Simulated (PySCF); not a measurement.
# Single-point calculation of SbH2Br

SbH2Br, computed with B2PLYP/STO-6G, RKS (PySCF 2.14.0).

The geometry comes from this level: GFN2-xTB.

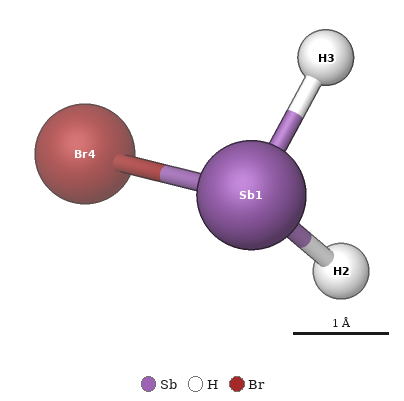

Figure 1. The structure (ball-and-stick view, seen at a tilt; atoms are numbered from 1 in the order of the input). Sticks mark near contacts.

## Input file (calc.py)
```python
from pyscf import gto, dft, mp

mol = gto.Mole()
mol.atom = '''
Sb       0.084720       0.157060       0.860290
H        1.458040       0.123300      -0.150680
H       -0.572520       1.342490      -0.175390
Br      -0.970240      -1.622850      -0.534220
'''
mol.verbose = 3
mol.spin = 0
mol.basis = 'sto-6g'
mol.charge = 0
mol.max_memory = 1860
mol.build()

myscf = dft.RKS(mol)
myscf.xc = '0.53*HF + 0.47*B88, 0.73*LYP'
myscf.conv_tol = 1e-10
myscf.grids.level = 5
myscf.kernel()
if not myscf.converged:
    myscf = myscf.newton().run(myscf.mo_coeff, myscf.mo_occ)

pt = mp.MP2(myscf, frozen=27).run()
etot = myscf.e_tot + 0.27 * pt.e_corr
print('PT2 part  %.8f' % (0.27 * pt.e_corr))
print(f'total energy: {etot:.8f} hartree')
```

Command:
```bash
OMP_NUM_THREADS=1 python calc.py
```

## The program's output
```
converged SCF energy = -8847.24660727513
E(RMP2) = -8847.29637293999  E_corr = -0.0497656648572755
E(SCS-RMP2) = -8847.30532716697  E_corr = -0.0587198918360766
PT2 part  -0.01343673
total energy: -8847.26004400 hartree
```

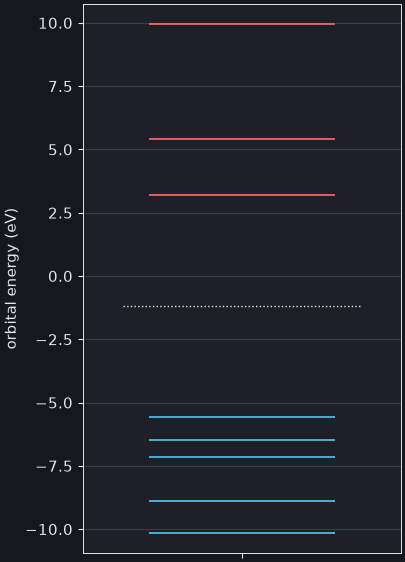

Figure 2. Orbital energies near the frontier; the dotted line parts filled from empty levels, and levels within 0.02 eV of each other stand side by side. Highest filled −5.59 eV, lowest empty 3.20 eV, 8.79 eV apart.

## Summary

```json
{"quantity": "outcome", "value": "converged"}
{"quantity": "total energy", "value": "−8847.260044 hartree"}
{"quantity": "SCF energy", "value": "−8847.246607 hartree"}
{"quantity": "basis functions", "value": "47"}
{"quantity": "HOMO", "value": "−5.59 eV"}
{"quantity": "LUMO", "value": "3.20 eV"}
{"quantity": "dipole moment", "value": "1.88 D"}
{"quantity": "hardware", "value": "1 thread of Arm Neoverse V1, 24 GiB of memory available, shared host"}
{"quantity": "wall time", "value": "9.6 s"}
{"quantity": "peak memory", "value": "0.32 GiB"}
```

The record of the run, not the program, notes: no relativistic term for heavy atoms.
